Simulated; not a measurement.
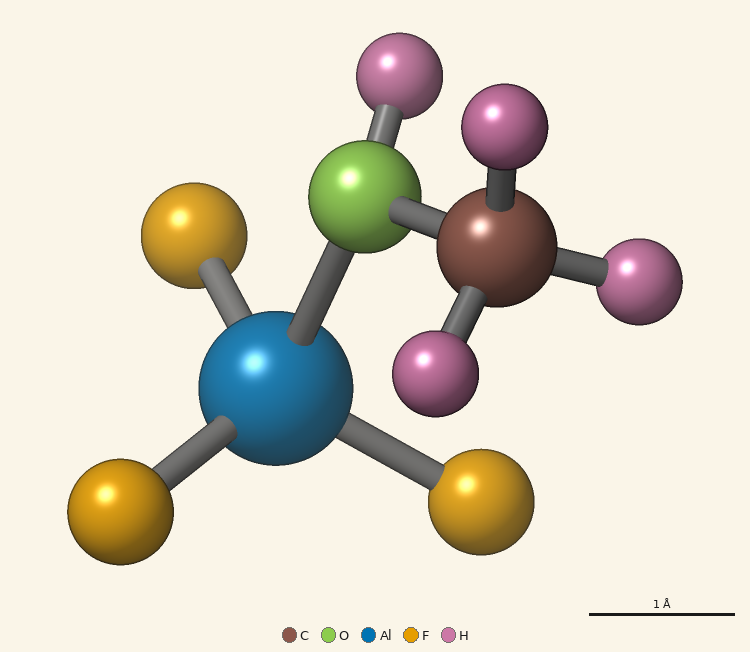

Starting geometry of the run.

Input file:

```yaml
crystal:
  periodic: [false, false, false]
  atoms:
    - {symbol: C, position_ang: [0.342673, -1.127691, 0.766669]}
    - {symbol: O, position_ang: [0.707516, 0.034431, -0.002014]}
    - {symbol: Al, position_ang: [-0.625343, 1.224942, -0.670139]}
    - {symbol: F, position_ang: [-1.730621, 0.147112, -1.267963]}
    - {symbol: F, position_ang: [0.336761, 1.992519, -1.774751]}
    - {symbol: F, position_ang: [-1.088663, 2.020574, 0.698426]}
    - {symbol: H, position_ang: [1.236981, -1.543688, 1.228072]}
    - {symbol: H, position_ang: [-0.154833, -1.859000, 0.130321]}
    - {symbol: H, position_ang: [-0.340660, -0.778923, 1.537379]}
    - {symbol: H, position_ang: [1.399289, -0.161378, -0.642999]}
basis:
  gaussian: {orbitals: def2-SVP}
hamiltonian: {xc: {name: r2SCAN}, dispersion: d3bjatm}
md: {timestep: 0.5 fs, n_steps: 30, ensemble: nvt_langevin, temperature: 700, initial_velocities: maxwell_boltzmann, friction: 0.01, seed: 473}
```

It was started with:

```sh
dft run in.yaml --threads 4 --pin off --events-out ev --progress --plain --max-ram 10444MiB
```

What the program printed (its end):

```
mean field -17886.58792010 eV, -657.3199820990 hartree, gradient 1.2e-5 eV, S^2 0.000000; 1 other end points of the search recorded, 0 dependent functions left out
the calculation of the forces begins
reference -17886.58793327 eV, -657.3199825829 hartree; 29, 29 occupied and 79, 79 virtual orbitals, 1170 factors
md step    30: t =    15.00 fs  T =   408.1 K  F+E_penalty+E_count = -17886.63416911 eV  E_kin = 0.527485 eV  (26 SCF iters)
Total energy: -17886.63418227 eV, -657.3216822025 hartree
Atom 0 at     0.356427    -1.111734     0.691737 Å, force     0.372438    -0.715385     1.016005 eV/Å
Atom 1 at     0.698112     0.093784    -0.068420 Å, force    -0.275413    -1.456129     1.436923 eV/Å
Atom 2 at    -0.654082     1.222582    -0.653690 Å, force    -0.961811     0.515563     1.073843 eV/Å
Atom 3 at    -1.656657     0.003753    -1.173837 Å, force    -0.297655    -0.105805    -0.231628 eV/Å
Atom 4 at     0.301477     2.015902    -1.704949 Å, force     0.523913     0.544511    -1.179939 eV/Å
Atom 5 at    -1.064727     2.064883     0.711951 Å, force    -0.309960     0.030358     0.146589 eV/Å
Atom 6 at     1.303181    -1.526932     1.159753 Å, force    -0.909038     0.177679    -0.875328 eV/Å
Atom 7 at    -0.293263    -1.832875     0.145046 Å, force     0.888626     0.283005    -0.474433 eV/Å
Atom 8 at    -0.304614    -0.895897     1.528176 Å, force    -0.021612     0.979952     0.354399 eV/Å
Atom 9 at     0.911811    -0.263348    -0.920483 Å, force     0.990511    -0.253749    -1.266431 eV/Å
Dipole moment:     0.459675    -0.973563     0.204576 e Å
```

Self-consistency was reached.

Timing: a run of the calculation behind this (10 atoms in its input) needed 62 s on 4 threads of Arm Neoverse V2. The host was shared, and the program was a development build.
